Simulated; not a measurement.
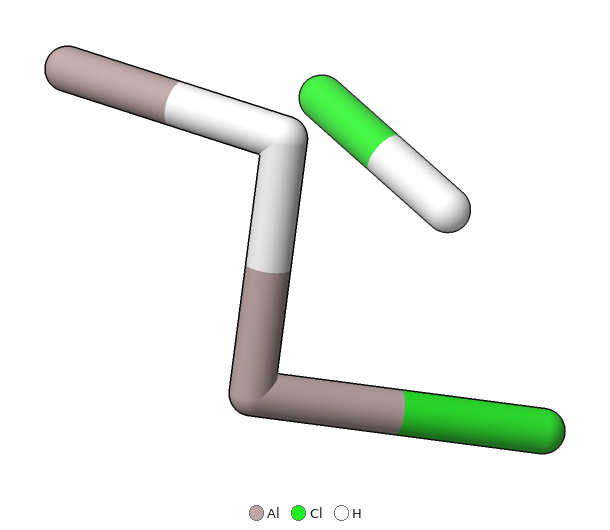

(Drawn from a calculation with the program.)

Stick drawing of a structure.

Question: Give the formula.

Answer: Al2Cl2H2, 6 atoms: 2 aluminium, 2 chlorine and 2 hydrogen. Judged by distances it falls into 2 fragments: Al2ClH, HCl.

Question: How many bonds of each kind are drawn?

Answer: 2 Al–H, 1 Al–Cl, 1 Cl–H. Sticks follow a distance rule.

Question: How many sets of symmetry-equivalent atoms are there?

Answer: 6: 1 Al, 1 Al, 1 Cl, 1 Cl, 1 H, 1 H.

The run behind this (6 atoms in its input) took 67 s on 2 threads of Intel Xeon Platinum 8259CL. The host was shared, and the program was a development build.
